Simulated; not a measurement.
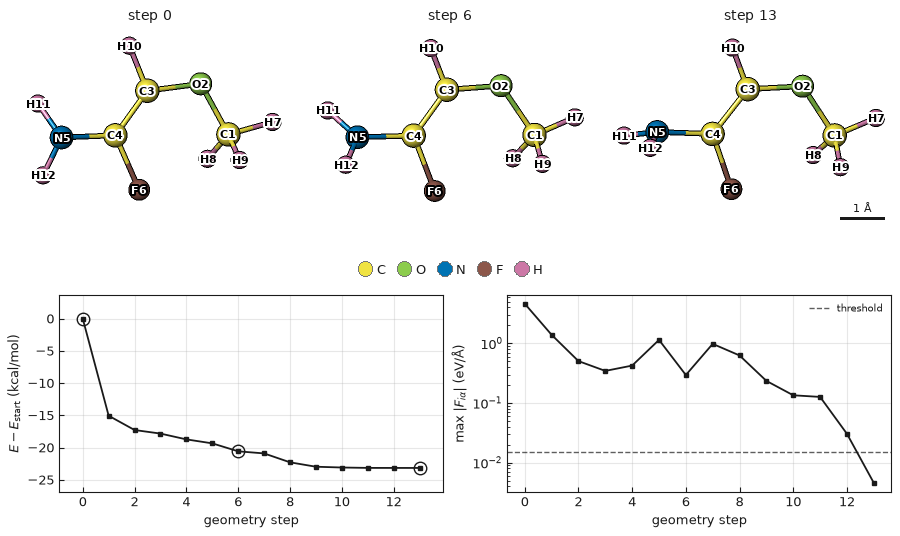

Frames of a relaxation of C$_{3}$H$_{6}$FNO, marked on the history of the run. A ball-and-stick model, seen at a tilt.

The run was meant to prepare an end point of a later path (inversion) calculation, from a guessed geometry; whether the relaxed structure still is that end point isn't judged here.

These are results of RHF/6-31G, not measurements. Settings: no spin polarisation; force threshold 0.015 eV/Å; at most 40 steps.

### Describe the path.

H12 moves most after the best rigid fit: 1.08 Å. Largest moves by element: H 1.08 Å, F 0.32 Å, N 0.24 Å, C 0.18 Å, O 0.14 Å. Some distances before and after: C1–O2 1.369 → 1.440 Å, C3–H10 1.135 → 1.067 Å, C1–H7 1.143 → 1.076 Å, C4–N5 1.346 → 1.378 Å. Bond angles that change, for instance: C1–O2–C3 114.5° → 124.1°, C4–N5–H11 109.3° → 118.5°, H7–C1–H9 102.9° → 110.4°. Among other motions, groups turn about C4–N5 by about 80°. Over 13 geometry steps the energy falls by 23.2 kcal/mol. The largest force component goes from 4.6 to 0.0046 eV/Å. From step 0 to 6: H12 moves most (0.66 Å), energy −20.6 kcal/mol. From step 6 to 13: H11 moves most (0.61 Å), energy −2.58 kcal/mol.

Run time: the run behind this (12 atoms in its input) needed 36 s of wall time on one thread of Arm Neoverse V1. Command: `dft run input.yaml --threads 1 --pin off --max-ram 2048MiB --backend cpu --events-out ev --progress --plain --runs-dir out`. The host was shared, and the program was a development build.
